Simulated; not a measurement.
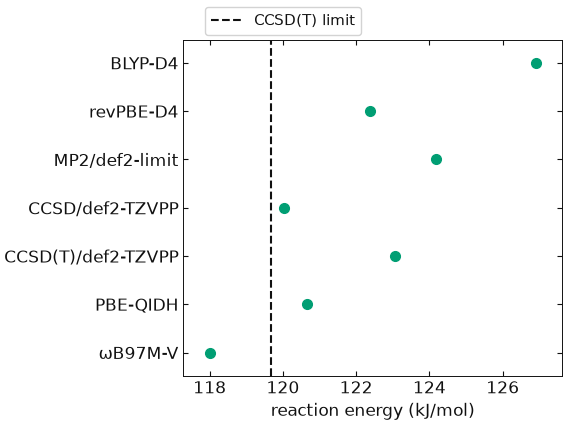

Electronic reaction energy of C₂H₇Cl₂NOZr (C[NH][Zr]([Cl])([Cl])[O]C) + CH₄ (C) → C₂H₆Cl₂OZr (C[O][Zr]([CH3])([Cl])[Cl]) + CH₅N (CN) (SMILES in brackets) at several levels (functionals in def2-TZVPP unless a basis is named), isolated molecules at PBE0-D4 triple-zeta geometries, minima by their frequencies, no zero-point or thermal terms. The line is frozen-core CCSD(T) at the basis limit (MP2 extrapolated from triple and quadruple zeta, plus CCSD(T) less MP2 in a smaller set). PBE-QIDH holds a correlation term that converges slowly with the basis, so part of the distance to the limit is basis error. No dispersion term is added to PBE-QIDH. The distance of CCSD/def2-TZVPP and CCSD(T)/def2-TZVPP to the limit includes basis error. Core potentials past Kr.

Q: What do zero-point energy and temperature add?

A: Zero-point change 0.4 kJ/mol; at 298.15 K and 1 bar the CCSD(T) limit plus thermal terms gives an enthalpy of reaction of 118.7 and a free energy of 110.6 kJ/mol (harmonic PBE0-D4 modes, ideal gas).

Q: Which level comes closest to the line (CCSD(T) limit), and which misses most?

A: Closest CCSD/def2-TZVPP (120.0 kJ/mol), against 119.7 kJ/mol; farthest BLYP-D4 (126.9 kJ/mol).

Caveats: outer-core shells are correlated without core-valence functions, which makes the correlated values less sure; one conformer of each flexible molecule.
